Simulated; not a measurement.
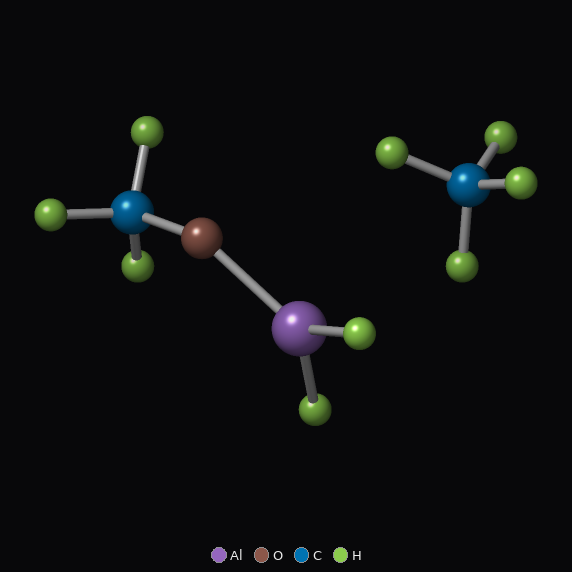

Every bond is drawn as one stick, whatever its order.

Computed geometry: PBE0-D4/def2-TZVP optimisation.

Description:

Formula C2H9AlO. Judged by distances it falls into 2 fragments: CH5AlO, CH4. This geometry has C1 symmetry. Coordination: 1 Al trigonal planar; 1 O bent; 2 C tetrahedral.

A run of the PBE0-D4/def2-TZVP calculation behind this (13 atoms in its input) took 85 s (wall time) on 4 threads of Arm Neoverse N1. The host was shared with other jobs. The program was a development build.
